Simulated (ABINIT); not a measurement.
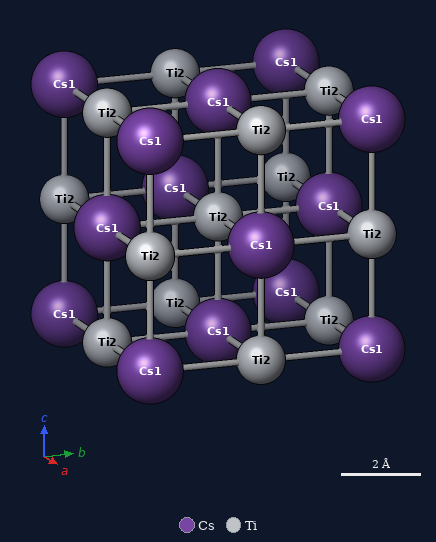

Fig. 1: The input geometry (ball-and-stick view of the cell 4 times as large as that of the calculation, set on its symmetry axes, seen slightly off an axis; atoms are numbered from 1 in the order of the input). An atom can appear more than once, as a periodic image.

## Run report: CsTi, positron calculation (part 1 of 2)

- system: CsTi (Fm-3m, 2 atoms in the cell)
- method: Kohn-Sham DFT of a periodic cell, LDA, JTH PAW LDA v2.0, no spin polarisation (ABINIT 10.8.3)

The structure was made by swapping elements on the sites of another compound; it need not be a known phase.

What the program printed:
```
.Version 10.8.3 of ABINIT
 DATASET    1 : space group Fm -3 m (#225); Bravais cF (face-center cubic)
================================================================================
 Values of the parameters that define the memory need for DATASET  1.
     intxc =       0    ionmov =       0      iscf =      17    lmnmax =      18
     lnmax =       6     mgfft =      40  mpssoang =       3    mqgrid =    3001
     natom =       2  nloc_mem =       2    nspden =       1   nspinor =       1
    nsppol =       1      nsym =      48    n1xccc =       1    ntypat =       2
    occopt =       4   xclevel =       1
       mpw =        2357          nfft =       64000          nkpt =          16
 PAW method is used; the additional fine FFT grid is defined by:
   mgfftf=        54    nfftf =    157464
================================================================================
================================================================================

 DATASET    2 : space group Fm -3 m (#225); Bravais cF (face-center cubic)
================================================================================
 Values of the parameters that define the memory need for DATASET  2.
     intxc =       0    ionmov =       0      iscf =      17    lmnmax =      18
     lnmax =       6     mgfft =      40  mpssoang =       3    mqgrid =    3001
     natom =       2  nloc_mem =       2    nspden =       1   nspinor =       1
    nsppol =       1      nsym =      48    n1xccc =       1    ntypat =       2
    occopt =       2   xclevel =       1
       mpw =        1139          nfft =       64000          nkpt =           1
 PAW method is used; the additional fine FFT grid is defined by:
   mgfftf=        54    nfftf =    157464
================================================================================
================================================================================

--------------------------------------------------------------------------------
------------- Echo of variables that govern the present computation ------------
--------------------------------------------------------------------------------
 -outvars: echo values of preprocessed input variables --------
            acell      8.0430780353E+00  8.0430780353E+00  8.0430780353E+00 Bohr
              amu      1.32905430E+02  4.78800000E+01
             ecut      2.60000000E+01 Hartree
           getden1          0
           getden2          1
              ixc           7
      ixcpositron1          1
      ixcpositron2         31
           jdtset        1    2
           kptopt1          1
           kptopt2          0
         kptrlatt        6    0    0      0    6    0      0    0    6
          kptrlen1     4.82584682E+01
          kptrlen2     3.00000000E+01
            natom           2
            nband1         15
            nband2          1
           ndtset           2
            ngfft          40      40      40
          ngfftdg          54      54      54
             nkpt1         16
             nkpt2          1
            nline1          4
            nline2         10
           nnsclo1          0
           nnsclo2          2
            nstep          80
             nsym          48
           ntypat           2
           occopt1          4
           occopt2          2
        optforces1          2
        optforces2          0
        optstress1          1
        optstress2          0
        pawecutdg      4.80000000E+01 Hartree
         positron1          0
         positron2          1
           prtden1          1
           prtden2          0
        prtebands           0
           prteig           0
            prtwf           0
            rprim      0.0000000000E+00  7.0710678120E-01  7.0710678120E-01
                       7.0710678120E-01  0.0000000000E+00  7.0710678120E-01
                       7.0710678120E-01  7.0710678120E-01  0.0000000000E+00
           shiftk1     0.00000000E+00  0.00000000E+00  0.00000000E+00
           shiftk2     5.00000000E-01  5.00000000E-01  5.00000000E-01
          spgroup         225
           toldfe1     0.00000000E+00 Hartree
           toldfe2     1.00000000E-07 Hartree
           tolvrs1     1.00000000E-10
           tolvrs2     0.00000000E+00
           tsmear1     3.67493222E-03 Hartree
           tsmear2     1.00000000E-02 Hartree
            typat      1  2
           useylm           1
           xangst      0.0000000000E+00  0.0000000000E+00  0.0000000000E+00
                       3.0095974980E+00  3.0095974980E+00  3.0095974980E+00
            xcart      0.0000000000E+00  0.0000000000E+00  0.0000000000E+00
                       5.6873150205E+00  5.6873150205E+00  5.6873150205E+00
             xred      0.0000000000E+00  0.0000000000E+00  0.0000000000E+00
                       5.0000000000E-01  5.0000000000E-01  5.0000000000E-01
            znucl       55.00000   22.00000

================================================================================

 chkinp: Checking input parameters for consistency, jdtset=   1.

 chkinp: Checking input parameters for consistency, jdtset=   2.

================================================================================
== DATASET  1 ==================================================================

--- !DatasetInfo
iteration_state: {dtset: 1, }
dimensions: {natom: 2, nkpt: 16, mband: 15, nsppol: 1, nspinor: 1, nspden: 1, mpw: 2357, }
cutoff_energies: {ecut:  26.0, pawecutdg:  48.0, }
electrons: {nelect:   2.10000000E+01, charge:   0.00000000E+00, occopt:   4.00000000E+00, tsmear:   3.67493222E-03, }
meta: {optdriver: 0, ionmov: 0, optcell: 0, iscf: 17, paral_kgb: 0, }
...

 Exchange-correlation functional for the present dataset will be:
  LDA: Perdew-Wang 92 LSD fit to Ceperley-Alder data - ixc=7
  J.P.Perdew and Y.Wang, PRB 45, 13244 (1992)

 Real(R)+Recip(G) space primitive vectors, cartesian coordinates (Bohr,Bohr^-1):
 R(1)=  0.0000000  5.6873150  5.6873150  G(1)= -0.0879149  0.0879149  0.0879149
 R(2)=  5.6873150  0.0000000  5.6873150  G(2)=  0.0879149 -0.0879149  0.0879149
 R(3)=  5.6873150  5.6873150  0.0000000  G(3)=  0.0879149  0.0879149 -0.0879149
 Unit cell volume ucvol=  3.6791869E+02 bohr^3
 Angles (23,13,12)=  6.00000000E+01  6.00000000E+01  6.00000000E+01 degrees

 Coarse grid specifications (used for wave-functions):

 getcut: wavevector=  0.0000  0.0000  0.0000  ngfft=  40  40  40
         ecut(hartree)=     26.000   => boxcut(ratio)=   2.16664

 Fine grid specifications (used for densities):

 getcut: wavevector=  0.0000  0.0000  0.0000  ngfft=  54  54  54
         ecut(hartree)=     48.000   => boxcut(ratio)=   2.15345

--- Pseudopotential description ------------------------------------------------
- pspini: atom type   1  psp file is ./Cs.LDA_PW-JTH.xml
 Pseudopotential format is: paw10
 basis_size (lnmax)=  6 (lmn_size= 18), orbitals=   0   0   1   1   2   2
 Spheres core radius: rc_sph= 2.20660278
 Shapefunction is SIN type: shapef(r)=[sin(pi*r/rshp)/(pi*r/rshp)]**2
 Radius for shape functions =  2.00394208
 Compensation charge density is not taken into account in XC energy/potential

- pspini: atom type   2  psp file is ./Ti.LDA_PW-JTH.xml
 Pseudopotential format is: paw10
 basis_size (lnmax)=  6 (lmn_size= 18), orbitals=   0   0   1   1   2   2
 Spheres core radius: rc_sph= 2.30802695
 Shapefunction is BESSEL type: shapef(r,l)=aa(1,l)*jl(q(1,l)*r)+aa(2,l)*jl(q(2,l)*r)
 Radius for shape functions =  2.01037111
 Compensation charge density is not taken into account in XC energy/potential

   1.64626247E+03                                ecore*ucvol(ha*bohr**3)
--------------------------------------------------------------------------------

================================================================================

--- !BeginCycle
iteration_state: {dtset: 1, }
solver: {iscf: 17, nstep: 80, nline: 4, wfoptalg: 10, }
tolerances: {tolvrs: 1.00E-10, }
...

     iter   Etot(hartree)      deltaE(h)  residm     nres2
 ETOT  1  -78.278213371993    -7.828E+01 7.023E+00 6.365E+00
 ETOT  2  -79.148167717113    -8.700E-01 2.284E-01 6.884E+00
 ETOT  3  -79.139977687419     8.190E-03 7.266E-02 7.962E-01
 ETOT  4  -79.140192813538    -2.151E-04 3.234E-02 1.844E-01
 ETOT  5  -79.140017925326     1.749E-04 7.392E-03 1.620E-02
 ETOT  6  -79.140012942467     4.983E-06 6.922E-03 6.966E-04
 ETOT  7  -79.140012756904     1.856E-07 1.677E-03 5.438E-05
 ETOT  8  -79.140012712826     4.408E-08 2.943E-04 9.578E-06
 ETOT  9  -79.140012707198     5.629E-09 1.561E-05 2.248E-08
 ETOT 10  -79.140012707618    -4.202E-10 9.618E-06 5.184E-09
 ETOT 11  -79.140012707623    -5.215E-12 3.575E-06 1.566E-10
 ETOT 12  -79.140012707623     3.411E-13 1.098E-06 8.078E-12

 At SCF step   12       nres2   =  8.08E-12 < tolvrs=  1.00E-10 =>converged.

 Cartesian components of stress tensor (hartree/bohr^3)
  sigma(1 1)= -5.08931269E-05  sigma(3 2)=  0.00000000E+00
  sigma(2 2)= -5.08931269E-05  sigma(3 1)=  0.00000000E+00
  sigma(3 3)= -5.08931269E-05  sigma(2 1)=  0.00000000E+00

--- !ResultsGS
iteration_state: {dtset: 1, }
comment   : Summary of ground state results
lattice_vectors:
- [  0.0000000,   5.6873150,   5.6873150, ]
- [  5.6873150,   0.0000000,   5.6873150, ]
- [  5.6873150,   5.6873150,   0.0000000, ]
lattice_lengths: [   8.04308,    8.04308,    8.04308, ]
lattice_angles: [ 60.000,  60.000,  60.000, ] # degrees, (23, 13, 12)
lattice_volume:   3.6791869E+02
convergence: {deltae:  3.411E-13, res2:  8.078E-12, residm:  1.098E-06, diffor: null, }
etotal    :  -7.91400127E+01
entropy   :   0.00000000E+00
fermie    :   1.83792674E-01
cartesian_stress_tensor: # hartree/bohr^3
- [ -5.08931269E-05,   0.00000000E+00,   0.00000000E+00, ]
- [  0.00000000E+00,  -5.08931269E-05,   0.00000000E+00, ]
- [  0.00000000E+00,   0.00000000E+00,  -5.08931269E-05, ]
pressure_GPa:   1.4973E+00
xred      :
- [  0.0000E+00,   0.0000E+00,   0.0000E+00, Cs]
- [  5.0000E-01,   5.0000E-01,   5.0000E-01, Ti]
cartesian_forces: # hartree/bohr
- [ -0.00000000E+00,  -0.00000000E+00,  -0.00000000E+00, ]
- [ -0.00000000E+00,  -0.00000000E+00,  -0.00000000E+00, ]
force_length_stats: {min:   0.00000000E+00, max:   0.00000000E+00, mean:   0.00000000E+00, }
...

 Integrated electronic density in atomic spheres:
 ------------------------------------------------
 Atom  Sphere_radius  Integrated_density
    1        2.20660          5.34026554
    2        2.30803         10.18663231

================================================================================

 ----iterations are completed or convergence reached----

 Mean square residual over all n,k,spin=   13.493E-09; max=  10.981E-07
 reduced coordinates (array xred) for    2 atoms
       0.000000000000      0.000000000000      0.000000000000
       0.500000000000      0.500000000000      0.500000000000
 rms dE/dt=  0.0000E+00; max dE/dt=  0.0000E+00; dE/dt below (all hartree)
    1       0.000000000000      0.000000000000      0.000000000000
    2       0.000000000000      0.000000000000      0.000000000000

 cartesian coordinates (angstrom) at end:
    1      0.00000000000000     0.00000000000000     0.00000000000000
    2      3.00959749802334     3.00959749802334     3.00959749802334

 cartesian forces (hartree/bohr) at end:
    1     -0.00000000000000    -0.00000000000000    -0.00000000000000
    2     -0.00000000000000    -0.00000000000000    -0.00000000000000
 frms,max,avg= 0.0000000E+00 0.0000000E+00   0.000E+00  0.000E+00  0.000E+00 h/b
```

Timing: the ABINIT run behind this (2 atoms in its input) took 24 s (wall time) on one thread of Arm Neoverse V1. Command: `abinit run.abi > log 2>&1`. The host was shared with other jobs.
